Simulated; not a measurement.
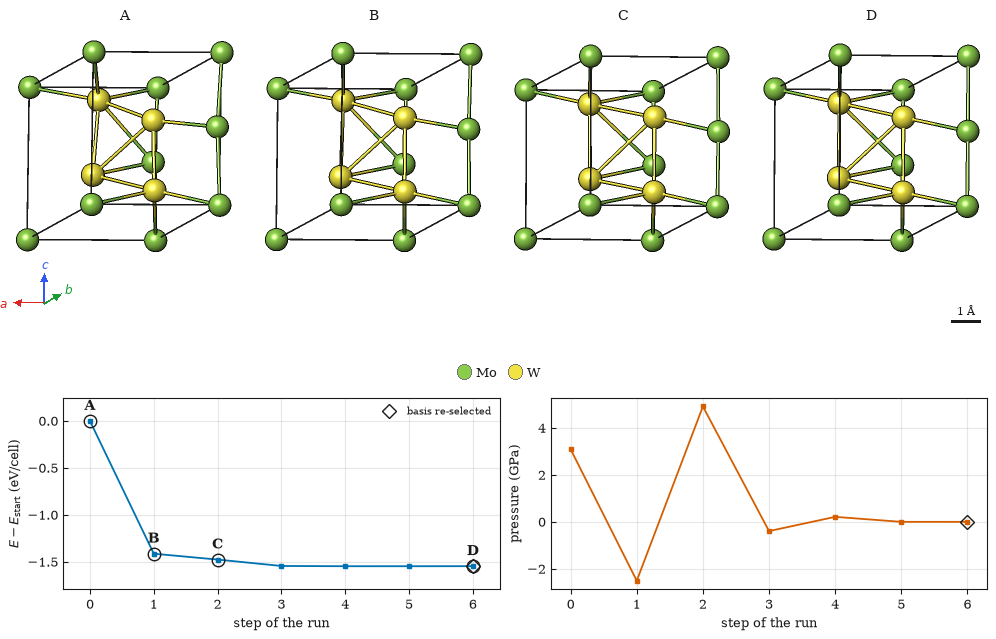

Frames of a relaxation of crystalline MoW$_{2}$ (a generated structure, set up in P1) (coarse preliminary run), marked on the history of the run. Style: ball-and-stick. Shown: the cell of the calculation, from a free direction.

Level of theory: DFT PBE, scalar-relativistic, plane waves, PAW. (plane-wave cutoff 420 eV; k-point mesh 6 × 6 × 4; occupations gaussian; smearing width 0.2 eV; no spin polarisation; cell and atoms relaxed; force threshold 0.025 eV/Å; at most 60 steps)

Question: Describe the path.

Answer: The largest move relative to the cell is that of a W atom, 0.26 Å along [−2 −1 2]. By element the largest moves are W 0.26 Å, Mo 0.13 Å. The volume changes by −1.5 %, with a unchanged at 4.483 Å, b 4.456 → 4.483 Å (+0.6 %), c 5.597 → 5.525 Å (−1.3 %), α 88.6° → 90.0°, β 90.8° → 90.0°, γ 119.1° → 120.0°. Some distances before and after: W–W 3.194 → 2.752 Å, W–W 2.801 → 3.169 Å, W–W 3.038 → 2.763 Å, W–W 3.395 → 3.169 Å. The space group (tolerance 0.01 Å) goes from P1 (No. 1) to P-3m1 (No. 164). Over 5 accepted moves (6 points after the start) the energy falls by 1.546 eV per cell of the calculation. Largest force component: 3.5 eV/Å at the start, 0.0011 eV/Å at the end. Pressure: 3.09 GPa at the start and 0.00 GPa at the end. At 1 point the geometry stayed and the basis and grid were re-selected for the new cell (energy shift of 0.6 meV per cell of the calculation at most each time). The run took 5.9 min on 1 thread of Intel(R) Xeon(R) Platinum 8175M CPU @ 2.50GHz (Skylake/Cascade Lake), with other jobs on the host, peak memory 0.59 GiB. From step 0 to 1: a W atom moves most (0.19 Å), volume −0.5 %, energy −1.413 eV per cell of the calculation. From step 1 to 2: a W atom moves most (0.11 Å), volume −2.6 %, energy −62.5 meV per cell of the calculation. From step 2 to 6: W atoms move most (0.04 Å), volume +1.6 %, energy −70.3 meV per cell of the calculation.
